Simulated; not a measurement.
# 8 HF in a periodic box: molecular dynamics

The plan is to see how the packed molecules move, order and perhaps react. The start is relaxed first. Runs: 300 steps of 0.5 fs under a Langevin thermostat at 500 K; 200 steps of 0.5 fs under a Langevin thermostat at 500 K. The molecules were packed at random to 0.752 g/cm³.

Program: an electronic-structure code. Level of theory: DFT LDA, plane waves, PAW, scalar-relativistic, no spin polarisation. These are calculated values, not measurements.

## Step 1: The structure to begin with

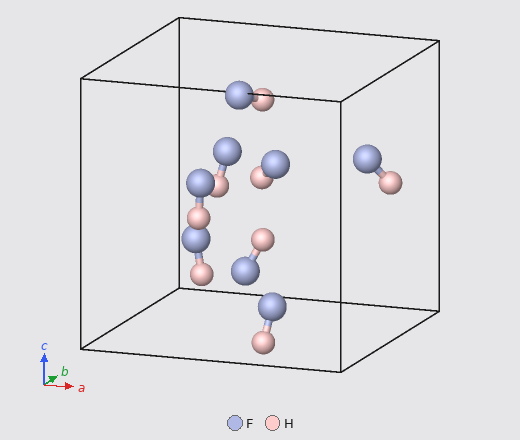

Start, viewed slightly off an axis; fluorine light blue, hydrogen pink. Each atom of the cell is drawn once.

Coordinates:

```xyz
16
Lattice="7.0714 0.0000 0.0000 0.0000 7.0714 0.0000 0.0000 0.0000 7.0714" Properties=species:S:1:pos:R:3 pbc="T T T"
F     1.3052    4.3214    1.8621
H     1.4524    4.3445    0.9401
F     4.4826    1.6313    4.6864
H     3.9115    2.1645    4.1748
F     2.4353    3.5836    4.4073
H     2.1988    3.4914    3.5086
F     4.1052    0.0254    6.8244
H     4.4220    0.8586    6.5459
F     3.3123    4.4900    7.2862
H     3.1809    4.2023    6.4075
F     3.1135    6.9415    4.4755
H     3.0418    6.9900    3.5457
F    -0.2210    1.9648    4.9527
H     0.2442    2.4003    4.2700
F     1.9274    6.2219    0.6387
H     2.3445    6.3743    1.4603
```

## Step 2: Relaxing the start

File input.yaml:

```yaml
accuracy: low
crystal:
  lattice:
    - [7.071379, 0.0, 0.0]
    - [0.0, 7.071379, 0.0]
    - [0.0, 0.0, 7.071379]
  atoms:
    - { symbol: F, position: [0.1845817, 0.611112, 0.2633249] }
    - { symbol: H, position: [0.2053973, 0.614378, 0.1329502] }
    - { symbol: F, position: [0.6339096, 0.2306945, 0.6627279] }
    - { symbol: H, position: [0.553141, 0.3060885, 0.5903835] }
    - { symbol: F, position: [0.3443876, 0.5067813, 0.6232611] }
    - { symbol: H, position: [0.3109481, 0.4937358, 0.4961661] }
    - { symbol: F, position: [0.5805324, 0.0035898, 0.9650677] }
    - { symbol: H, position: [0.6253442, 0.1214138, 0.925686] }
    - { symbol: F, position: [0.4684123, 0.6349575, 1.0303738] }
    - { symbol: H, position: [0.4498339, 0.5942736, 0.9061112] }
    - { symbol: F, position: [0.4403028, 0.9816288, 0.6329071] }
    - { symbol: H, position: [0.4301586, 0.9884848, 0.5014095] }
    - { symbol: F, position: [-0.0312546, 0.2778495, 0.7003869] }
    - { symbol: H, position: [0.0345352, 0.3394409, 0.6038481] }
    - { symbol: F, position: [0.2725698, 0.8798713, 0.0903268] }
    - { symbol: H, position: [0.3315497, 0.9014155, 0.2065109] }
basis:
  ecutwfc: 420.0
kpoints:
  mp_grid: { grid: [1, 1, 1] }
hamiltonian:
  xc: lda
scf:
  occupations: { method: fermi_dirac, width: 0.02 }
  lower_state_search: "off"
relax:
  f_tol: 0.3
  max_steps: 15
  adjacent_minimum: "off"
```

Command:

```bash
> dft run input.yaml --threads 1 --pin off --max-ram 3072MiB --backend cpu --events-out ev --progress --plain --runs-dir out
```

The program printed, shortened:

```text
Warning: RAYON_NUM_THREADS=1 ignored (pool sized by the plan → 1); use --threads N
[...]
Pseudopotentials: kind: paw
Pseudopotential: F, paw, valence charge 7, recommended cutoff 420 eV (normal), F.paw
Pseudopotential: H, paw, valence charge 1, recommended cutoff 420 eV (normal), H.paw
Functional definition: SPW92
[...]
Crystal: 16 atoms, lattice volume = 353.600 Å³
Basis set: ecut = 420 eV, 6931 PW (Γ)
Bands: 48, of which v1, the nominal top of the filled ones, is band 32 counted from 1 (31 counted from 0)
Symmetry: 1 space group operations
Space group: P1 (ITA 1), of the structure as read, at distance tolerance 7.1e-5 Å
k-points: 1
[...]
SCF iter   1: F=—  HF=-6473.010159 eV  |F-HF|=—  |Δ(HF+E_count)|=         —  Δρ=6.46e-3  dr2=1.06e-1  ethr=1.77e-3  ⟨swp⟩=6.0  Hψ=222  notcnv=0  defer=7
[...]
relax step   1: F+E_penalty+E_count = -6472.97744864 eV  Δ(F+E_penalty+E_count) = +0.000e0 eV  max|allowed force component| = 1.572e0 eV/Å  Δτ_max = 0.0000 Å  (6 SCF iters, dr2 threshold 1.00e-4 eV, accepted)
[...]
relax step   2: F+E_penalty+E_count = -6473.94779885 eV  Δ(F+E_penalty+E_count) = -9.704e-1 eV  max|allowed force component| = 1.485e0 eV/Å  Δτ_max = 0.1948 Å  (6 SCF iters, dr2 threshold 1.00e-4 eV, accepted)
[...]
relax step   3: F+E_penalty+E_count = -6474.44143046 eV  Δ(F+E_penalty+E_count) = -4.936e-1 eV  max|allowed force component| = 1.900e0 eV/Å  Δτ_max = 0.1988 Å  (6 SCF iters, dr2 threshold 1.00e-4 eV, accepted)
SCF iter   1: F=—  HF=-6474.863195 eV  |F-HF|=—  |Δ(HF+E_count)|=         —  Δρ=1.23e-2  dr2=1.12e-1  ethr=1.86e-3  ⟨swp⟩=4.0  Hψ=145  notcnv=0  defer=7
[...]
[...]
```

## Step 3: More of the same log: start relaxed

The log, continued:

```text
relax step   4: F+E_penalty+E_count = -6474.85663789 eV  Δ(F+E_penalty+E_count) = -4.152e-1 eV  max|allowed force component| = 2.006e0 eV/Å  Δτ_max = 0.1949 Å  (5 SCF iters, dr2 threshold 1.00e-4 eV, accepted)
preconditioner: auto → Resta (q_TF=auto, 2.052 Å⁻¹)  ε∞=1.8  [insulator: Δε(μ)=6.380 eV  Ē_g=17.913 eV  σ=0.020 eV  W_gap=1.00  n_scr=56 (ndim 8)  ℏωp=15.8 eV  f_vac=0.560  D(μ)=0.00/eV (n_scr^D=0)  ε∞_Penn≈1.8  vacuum switching on, ρ_ref=2.3e-2 e/Å³]
relax step   5: F+E_penalty+E_count = -6475.15163813 eV  Δ(F+E_penalty+E_count) = -2.950e-1 eV  max|allowed force component| = 1.962e0 eV/Å  Δτ_max = 0.1948 Å  (5 SCF iters, dr2 threshold 1.00e-4 eV, accepted)
preconditioner: auto → Resta (q_TF=auto, 2.052 Å⁻¹)  ε∞=1.8  [insulator: Δε(μ)=6.545 eV  Ē_g=18.020 eV  σ=0.020 eV  W_gap=1.00  n_scr=56 (ndim 8)  ℏωp=15.8 eV  f_vac=0.563  D(μ)=0.00/eV (n_scr^D=0)  ε∞_Penn≈1.8  vacuum switching on, ρ_ref=2.4e-2 e/Å³]
relax step   6: F+E_penalty+E_count = -6475.45329051 eV  Δ(F+E_penalty+E_count) = -3.017e-1 eV  max|allowed force component| = 1.689e0 eV/Å  Δτ_max = 0.1949 Å  (5 SCF iters, dr2 threshold 1.00e-4 eV, accepted)
preconditioner: auto → Resta (q_TF=auto, 2.052 Å⁻¹)  ε∞=1.8  [insulator: Δε(μ)=6.687 eV  Ē_g=18.152 eV  σ=0.020 eV  W_gap=1.00  n_scr=56 (ndim 8)  ℏωp=15.8 eV  f_vac=0.569  D(μ)=0.00/eV (n_scr^D=0)  ε∞_Penn≈1.8  vacuum switching on, ρ_ref=2.4e-2 e/Å³]
relax step   7: F+E_penalty+E_count = -6475.78833793 eV  Δ(F+E_penalty+E_count) = -3.350e-1 eV  max|allowed force component| = 1.391e0 eV/Å  Δτ_max = 0.1947 Å  (5 SCF iters, dr2 threshold 1.00e-4 eV, accepted)
preconditioner: auto → Resta (q_TF=auto, 2.052 Å⁻¹)  ε∞=1.7  [insulator: Δε(μ)=6.805 eV  Ē_g=18.352 eV  σ=0.020 eV  W_gap=1.00  n_scr=56 (ndim 8)  ℏωp=15.8 eV  f_vac=0.574  D(μ)=0.00/eV (n_scr^D=0)  ε∞_Penn≈1.7  vacuum switching on, ρ_ref=2.4e-2 e/Å³]
relax step   8: F+E_penalty+E_count = -6476.07518346 eV  Δ(F+E_penalty+E_count) = -2.868e-1 eV  max|allowed force component| = 1.568e0 eV/Å  Δτ_max = 0.1948 Å  (5 SCF iters, dr2 threshold 1.00e-4 eV, accepted)
preconditioner: auto → Resta (q_TF=auto, 2.052 Å⁻¹)  ε∞=1.7  [insulator: Δε(μ)=6.963 eV  Ē_g=18.569 eV  σ=0.020 eV  W_gap=1.00  n_scr=56 (ndim 8)  ℏωp=15.8 eV  f_vac=0.580  D(μ)=0.00/eV (n_scr^D=0)  ε∞_Penn≈1.7  vacuum switching on, ρ_ref=2.5e-2 e/Å³]
relax step   9: F+E_penalty+E_count = -6476.35988381 eV  Δ(F+E_penalty+E_count) = -2.847e-1 eV  max|allowed force component| = 1.302e0 eV/Å  Δτ_max = 0.1954 Å  (6 SCF iters, dr2 threshold 1.00e-4 eV, accepted)
preconditioner: auto → Resta (q_TF=auto, 2.052 Å⁻¹)  ε∞=1.7  [insulator: Δε(μ)=7.058 eV  Ē_g=18.764 eV  σ=0.020 eV  W_gap=1.00  n_scr=56 (ndim 8)  ℏωp=15.8 eV  f_vac=0.588  D(μ)=0.00/eV (n_scr^D=0)  ε∞_Penn≈1.7  vacuum switching on, ρ_ref=2.6e-2 e/Å³]
relax step  10: F+E_penalty+E_count = -6476.61631404 eV  Δ(F+E_penalty+E_count) = -2.564e-1 eV  max|allowed force component| = 5.513e-1 eV/Å  Δτ_max = 0.1952 Å  (6 SCF iters, dr2 threshold 1.00e-4 eV, accepted)
preconditioner: auto → Resta (q_TF=auto, 2.052 Å⁻¹)  ε∞=1.7  [insulator: Δε(μ)=6.990 eV  Ē_g=18.904 eV  σ=0.020 eV  W_gap=1.00  n_scr=56 (ndim 8)  ℏωp=15.8 eV  f_vac=0.594  D(μ)=0.00/eV (n_scr^D=0)  ε∞_Penn≈1.7  vacuum switching on, ρ_ref=2.6e-2 e/Å³]
relax step  11: F+E_penalty+E_count = -6476.82836048 eV  Δ(F+E_penalty+E_count) = -2.120e-1 eV  max|allowed force component| = 4.551e-1 eV/Å  Δτ_max = 0.1922 Å  (8 SCF iters, accepted)
preconditioner: auto → Resta (q_TF=auto, 2.052 Å⁻¹)  ε∞=1.7  [insulator: Δε(μ)=6.926 eV  Ē_g=18.949 eV  σ=0.020 eV  W_gap=1.00  n_scr=56 (ndim 8)  ℏωp=15.8 eV  f_vac=0.596  D(μ)=0.00/eV (n_scr^D=0)  ε∞_Penn≈1.7  vacuum switching on, ρ_ref=2.6e-2 e/Å³]
relax step  12: F+E_penalty+E_count = -6476.94784389 eV  Δ(F+E_penalty+E_count) = -1.195e-1 eV  max|allowed force component| = 3.586e-1 eV/Å  Δτ_max = 0.2000 Å  (8 SCF iters, accepted)
preconditioner: auto → Resta (q_TF=auto, 2.052 Å⁻¹)  ε∞=1.7  [insulator: Δε(μ)=6.994 eV  Ē_g=18.985 eV  σ=0.020 eV  W_gap=1.00  n_scr=56 (ndim 8)  ℏωp=15.8 eV  f_vac=0.600  D(μ)=0.00/eV (n_scr^D=0)  ε∞_Penn≈1.7  vacuum switching on, ρ_ref=2.6e-2 e/Å³]
relax step  13: F+E_penalty+E_count = -6477.05292633 eV  Δ(F+E_penalty+E_count) = -1.051e-1 eV  max|allowed force component| = 2.670e-1 eV/Å  Δτ_max = 0.1950 Å  (7 SCF iters, accepted)
[...]
SCF converged after 7 iterations
Free energy (F): -6477.052926 eV
Harris-Foulkes:  -6477.052926 eV  (|F-HF|=1.44e-8)
Internal energy: -6477.052926 eV  (E = F + TS)
E sigma→0 (E₀):  -6477.052926 eV
Fermi energy:    -3.292868 eV
--- Per-component energies (eV) ---
  E_band       = -910.936218
  E_kinetic    = 1737.914003
  E_local      = -9572.540331  (includes V_loc(G=0)·N_el)
  E_nonlocal   = 619.282535
  E_hartree    = 3867.174055
  E_xc         = -684.352765
  E_vxc        = -886.609675  (∫ρ·V_xc dr)
  E_paw        = -1506.003999  (= ΣΔE_a)
  E_vpaw       = -543.345209  (= ΣTr[D̂ρ^β])
  E_aug_tail   = 0.008700  (compensation charges beyond the density's cutoff)
  E_ewald      = -939.441138
  E_core_change = 0.906014  (= ΣΔE_core)
  E_smearing   = -0.000000  (= −TS)
  E_closure    = 0.000000  (closes the sum)
  Σ components = -6477.052926   (vs F -6477.052926, Δ=0.00e0)
--- Forces (eV/Å), atoms counted from 1 ---
  atom   1  F      0.09270338     0.09478253     0.06158482
  atom   2  H      0.00172672     0.04115751     0.04862428
  atom   3  F     -0.01183939    -0.12314856     0.09936037
  atom   4  H     -0.09057541     0.12583292    -0.09556850
  atom   5  F      0.04162600    -0.10699940     0.15400337
  atom   6  H     -0.03160675     0.03223662    -0.26701270
  atom   7  F     -0.09434714    -0.00481900     0.06653923
  atom   8  H      0.01482022    -0.03597607    -0.02392384
  atom   9  F     -0.00245880     0.12251556    -0.14376294
  atom  10  H     -0.00240543    -0.05096966     0.14569364
  atom  11  F      0.00369559     0.16841580    -0.04212923
  atom  12  H     -0.00890682    -0.13507305    -0.00542133
  atom  13  F      0.00634016    -0.00140737     0.02066546
  atom  14  H     -0.02197567    -0.00345519    -0.00060093
  atom  15  F      0.11980103    -0.11483449    -0.03738983
  atom  16  H     -0.01642762    -0.00827785     0.01918013
  max |Σ_I F_I| component: 1.70e-4 eV/Å
--- Relaxed structure (13 steps of the walk, 13 accepted, 0 SCFs on fresh bases) ---
  F+E_penalty+E_count = -6477.05292633 eV   max|allowed force component| = 2.670e-1 eV/Å
  atoms:
    - { symbol: F, position: [0.3028604697716208, 0.5636680748917335, 0.28020700430251827] }
    - { symbol: H, position: [0.3174238581804931, 0.7060289777255283, 0.2398277987042174] }
    - { symbol: F, position: [0.4875547444066474, 0.17055212056096064, 0.6816597772041106] }
    - { symbol: H, position: [0.4260625938790678, 0.2949555911658469, 0.6341069899928784] }
    - { symbol: F, position: [0.33580866919887614, 0.4461271640693331, 0.5798027333997638] }
    - { symbol: H, position: [0.32756852528822694, 0.5101361698674641, 0.4393293934738687] }
    - { symbol: F, position: [0.5374147488999526, 0.03456549910330002, 0.9939800464851726] }
    - { symbol: H, position: [0.5089576440775041, 0.10845491588214261, 0.8798950484828844] }
    - { symbol: F, position: [0.41601973797794684, 0.6532048354307164, 0.9121924188981514] }
    - { symbol: H, position: [0.41971977198413407, 0.7178872672675042, 0.7917983111560041] }
    - { symbol: F, position: [0.4207039093160411, 0.833073301238296, 0.6070797117037036] }
    - { symbol: H, position: [0.43866800981856413, 0.9691882306139472, 0.618139367880497] }
    - { symbol: F, position: [0.03698550754675778, 0.28804495500327515, 0.7043784090140017] }
    - { symbol: H, position: [0.13350217923342517, 0.3718687987424072, 0.6633129408398041] }
    - { symbol: F, position: [0.3186513115019869, 0.8848427527591456, 0.20360998525249416] }
    - { symbol: H, position: [0.4064479189187556, 0.9331169456783998, 0.1021217632099307] }
```

Run time: 14 s. Hardware: 1 thread of Arm Neoverse V1, shared host; peak memory 0.32 GiB.

Relaxation path:

```
step  energy from step 1 (eV/cell)  largest force component (eV/Å)
   1                        0.0000                          1.5719
   2                       -0.9703                          1.4846
   3                       -1.4640                          1.8995
   4                       -1.8792                          2.0061
   5                       -2.1742                          1.9619
   6                       -2.4758                          1.6894
   7                       -2.8109                          1.3914
   8                       -3.0977                          1.5680
   9                       -3.3824                          1.3023
  10                       -3.6389                          0.5513
  11                       -3.8509                          0.4551
  12                       -3.9704                          0.3586
  13                       -4.0755                          0.2670
```

Step 1 is the start.

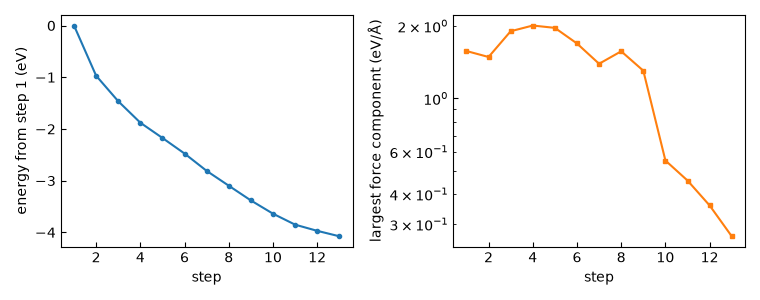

Energy and largest force along the relaxation.

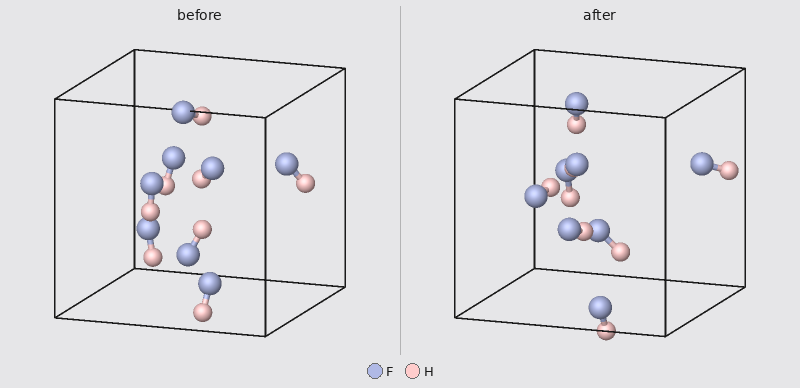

The structure before (left) and after (right), drawn at the same scale. Each atom of the cell is drawn once.

The atom that moved most is H2, by 1.27 Å.

(Continued in part 2 of 3.)
